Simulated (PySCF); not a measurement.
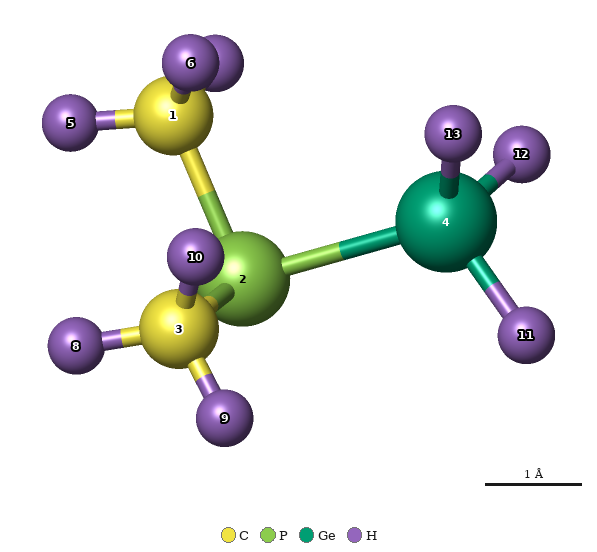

Fig. 1: The structure (ball-and-stick view, seen at a tilt; atoms are numbered from 1 in the order of the input). Sticks mark near contacts.

C2H9GeP: NMR shielding calculation

- system: C2H9GeP
- method: GIAO BHandHLYP/pcSseg-0 NMR shielding, non-relativistic, gas phase (PySCF 2.14.0)

The geometry comes from this level: GFN2-xTB. Figures and captions count atoms from 1; the log counts them from 0 in places.

Input:
```
{"job": {"kind": "nmr", "xc": "BHandHLYP", "basis": "pcSseg-0", "pop": true}, "charge": 0, "multiplicity": 1}
C     -0.401777     1.577258    -0.459336
P     -0.288810    -0.214354    -0.926896
C     -1.431997    -0.903567     0.361272
Ge     1.706177    -0.682947     0.164428
H     -1.380052     1.955101    -0.753270
H     -0.266164     1.728805     0.610215
H      0.359079     2.133886    -1.003499
H     -2.454662    -0.633394     0.101915
H     -1.352647    -1.989176     0.360546
H     -1.202860    -0.524422     1.355814
H      2.018379    -2.150816     0.189225
H      2.891834    -0.050541    -0.504167
H      1.799111    -0.245347     1.607434
```

The first line tells a small driver script what to run in PySCF; the rest is the geometry in Å.

Hardware: 1 CPU thread, shared host.

Run as:
```bash
OMP_NUM_THREADS=1 python <driver script> task.json out
```

Log:
```
coarse grid: 46440 points
cycle   1  E = -2496.8752215273  dE = -9.978e-01  |g| = 2.069e-01  |ddm| = 3.391e+00
cycle   2  E = -2496.8841114475  dE = -8.890e-03  |g| = 1.048e-01  |ddm| = 6.637e-01
cycle   3  E = -2496.8868479372  dE = -2.736e-03  |g| = 2.869e-02  |ddm| = 1.649e-01
cycle   4  E = -2496.8870659545  dE = -2.180e-04  |g| = 5.827e-03  |ddm| = 3.870e-02
cycle   5  E = -2496.8870754121  dE = -9.458e-06  |g| = 1.089e-03  |ddm| = 1.354e-02
final grid: 95728 points
cycle   6  E = -2496.8870740018  dE = -2.553e-07  |g| = 7.359e-04  |ddm| = 3.817e-03
cycle   7  E = -2496.8870740771  dE = -7.528e-08  |g| = 5.657e-04  |ddm| = 2.272e-03
cycle   8  E = -2496.8870741732  dE = -9.610e-08  |g| = 3.379e-05  |ddm| = 1.017e-03
cycle   9  E = -2496.8870741736  dE = -3.911e-10  |g| = 1.129e-05  |ddm| = 6.950e-05
```

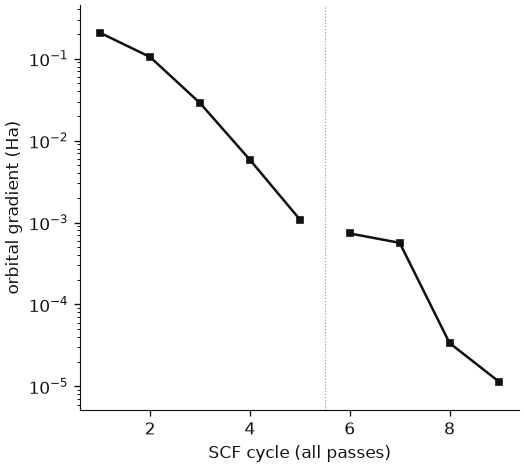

Fig. 2: Convergence of the self-consistent field: orbital gradient against the SCF cycle. The dotted line marks the change from a coarse to the final integration grid. The first 5 cycles use a coarse grid, the final grid takes over at cycle 6, and the field converges after 9 cycles in all.

```
converged SCF energy = -2496.8870741736

GIAO shielding tensors (ppm)
atom      isotropic    diamagn.    paramagn.     s11        s22        s33       span
  0 C      182.011     256.647     -74.636    169.313    181.876    194.846     25.533
  1 P      508.001     962.732    -454.731    449.193    526.506    548.303     99.110
  2 C      182.004     256.664     -74.660    169.284    181.883    194.845     25.560
  3 Ge    1785.440    2746.869    -961.430   1654.903   1776.898   1924.517    269.614
  4 H       32.254      31.770       0.484     27.257     28.946     40.561     13.304
  5 H       32.693      31.208       1.485     27.816     31.512     38.751     10.935
  6 H       32.592      31.805       0.787     27.512     29.719     40.545     13.033
  7 H       32.254      31.755       0.499     27.250     28.947     40.565     13.316
  8 H       32.593      31.821       0.772     27.512     29.721     40.544     13.032
  9 H       32.694      31.186       1.508     27.826     31.506     38.750     10.924
 10 H       29.716      29.886      -0.170     22.807     24.524     41.817     19.010
 11 H       29.715      29.868      -0.153     22.806     24.522     41.818     19.012
 12 H       29.928      29.396       0.532     23.495     25.522     40.766     17.271
```

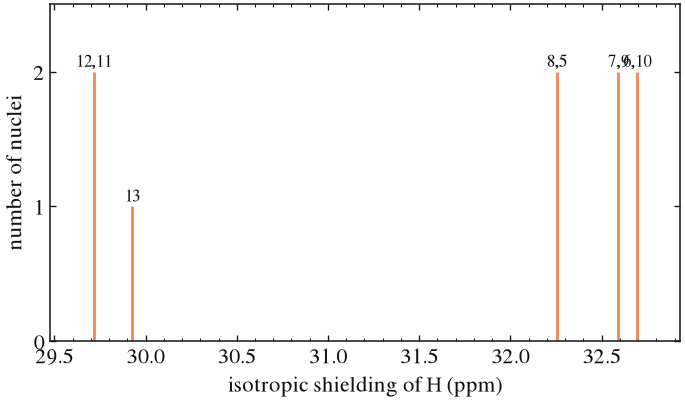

Fig. 3: Isotropic shieldings of the hydrogen nuclei in this fixed geometry, labelled by atom number; shielding grows to the right, so chemical shift grows to the left. The least shielded is H12 (29.7 ppm), the most shielded H10 (32.7 ppm).

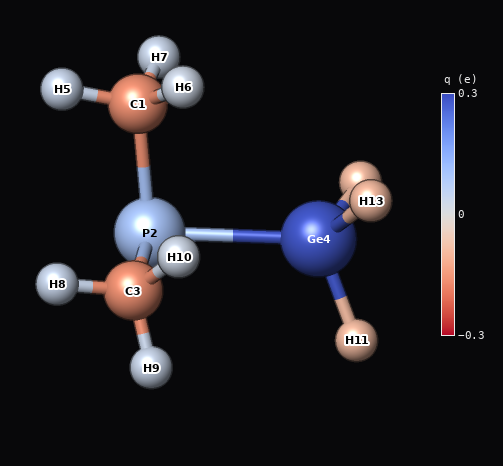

Fig. 4: Hirshfeld charges, as the colour of each atom (ball-and-stick view, seen at a tilt; atoms are numbered from 1 in the order of the input). By element: C −0.16, P +0.10, Ge +0.28 and H −0.09 to +0.04 e.

Key numbers:

- outcome: converged
- total energy: −2496.887074 hartree
- HOMO: −7.74 eV
- LUMO: 1.33 eV
- dipole moment: 1.44 D
- isotropic shielding, C: 182.0 ppm
- isotropic shielding, P: 508.0 ppm
- isotropic shielding, Ge: 1785.4 ppm
- isotropic shielding, H: 29.7 to 32.7 ppm
- wall time: 5.4 s
- peak memory: 0.81 GiB

Remarks:

Settings chosen away from the usual ones: BHandHLYP/pcSseg-0. Spin–orbit coupling is left out, which matters for the heavy atoms.

Hardware used: one thread of Arm Neoverse V1. The machine was shared with other jobs.
